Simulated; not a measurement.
BH₂SBr: several calculations on one system

## 1. Relaxation

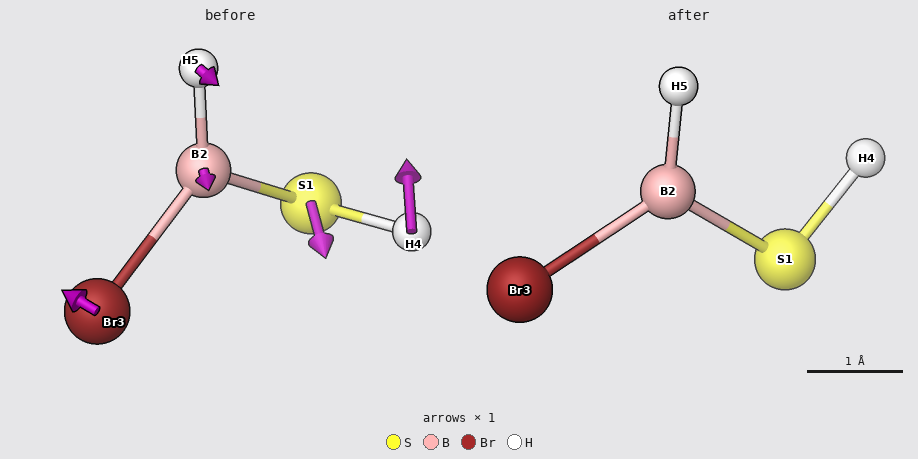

The structure of BH$_{2}$SBr (coarse preliminary run) before (left) and after (right) a relaxation, at one scale. The purple arrows give the displacements, at their true length.

The picture is a ball-and-stick view, seen from a free direction.

The calculation used an electronic-structure code, RKS PBE-D4/def2-SVP. Settings: force threshold 0.03 eV/Å; at most 250 steps.

### Summarise the run.

H4 moves most after the best rigid fit: 0.90 Å. By element the largest moves are H 0.90 Å, S 0.74 Å, Br 0.48 Å, B 0.26 Å. Among the contacts that change: B2–Br3 1.987 → 1.916 Å, S1–H4 1.422 → 1.364 Å, S1–B2 1.819 → 1.789 Å, B2–H5 1.182 → 1.210 Å. Among the angles between lasting bonds that change: B2–S1–H4 91.4° → 96.0°. Among other motions, groups turn about S1–B2 by about 85°. The optimiser took 11 steps. The run took roughly 23 core-seconds on a shared host.

## 2. A change

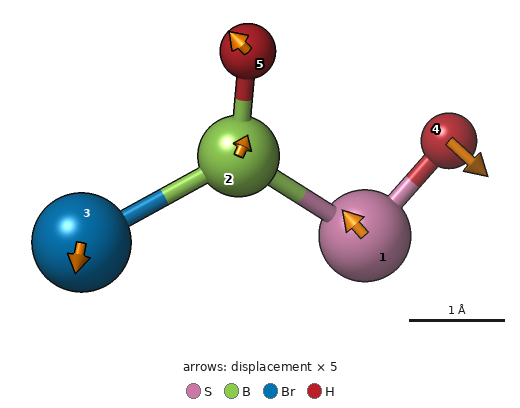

BH2SBr. The orange arrows show how the atoms are displaced, magnified 5 times. Style: ball-and-stick. Shown from a free direction.

The calculation used an electronic-structure code, RKS PBE-D4/def2-TZVPP.

> Describe the change and its computed effect.

All atoms are moved at random (σ = 0.12 Å) from the PBE0-D4/def2-TZVP minimum. The energy rises by 0.113 eV. The largest force is 2 eV/Å, on B2. The forces point partly back along the displacements (cosine −0.45). At other levels of theory the same distortion costs 0.118 eV (RKS r2SCAN-D4/def2-TZVPP), 0.122 eV (RKS PBE0-D4/def2-TZVPP), 0.121 eV (RKS wB97M-V/def2-TZVPP), 0.134 eV (RHF-CCSD(T), frozen core/def2-TZVPP). Among the bonded contacts that change: B2–Br3 1.907 → 1.995 Å, S1–B2 1.773 → 1.713 Å. Bond angles that change, for instance: B2–S1–H4 96.3° → 102.5°, S1–B2–H5 122.7° → 127.0°.

## 3. Distortion

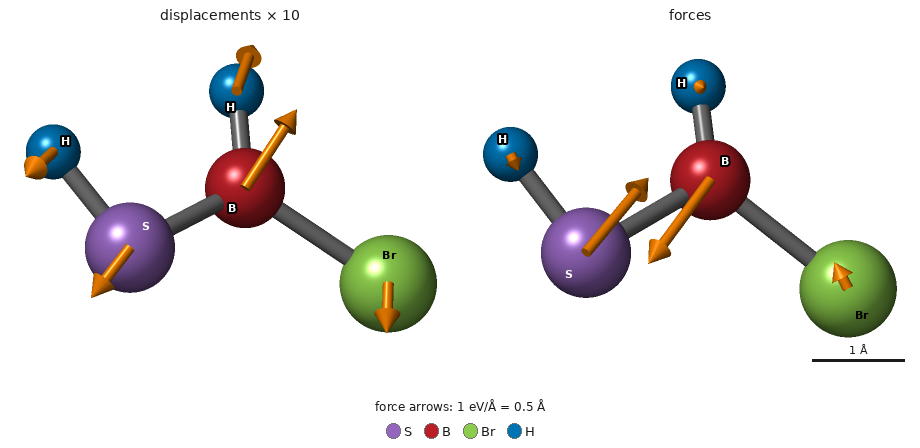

Left: BH$_{2}$SBr, with orange arrows for the displacements applied to it. Right: the displaced structure with the computed forces. A ball-and-stick model, seen at a tilt.

These are results of RKS wB97M-V/def2-TZVPP, not measurements.

Q: Describe the distortion and the response.

A: All atoms are moved at random (σ = 0.12 Å) from the PBE0-D4/def2-TZVP minimum. Energy change: +5.84 kcal/mol. The largest forces, 2.5 eV/Å, act on S and B. The forces mostly point back along the displacements (cosine −0.71). At other levels of theory the same distortion costs 4.79 kcal/mol (RKS PBE-D4/def2-TZVPP), 5.43 kcal/mol (RKS r2SCAN-D4/def2-TZVPP), 5.91 kcal/mol (RKS PBE0-D4/def2-TZVPP), 5.35 kcal/mol (RHF-CCSD(T), frozen core/def2-TZVPP). Among the bonded contacts that change: B–S 1.773 → 1.923 Å, B–Br 1.907 → 1.934 Å, H–S 1.344 → 1.356 Å, B–H 1.187 → 1.182 Å. Among the angles between lasting bonds that change: S–B–Br 118.5° → 111.9°, Br–B–H 118.8° → 123.6°.
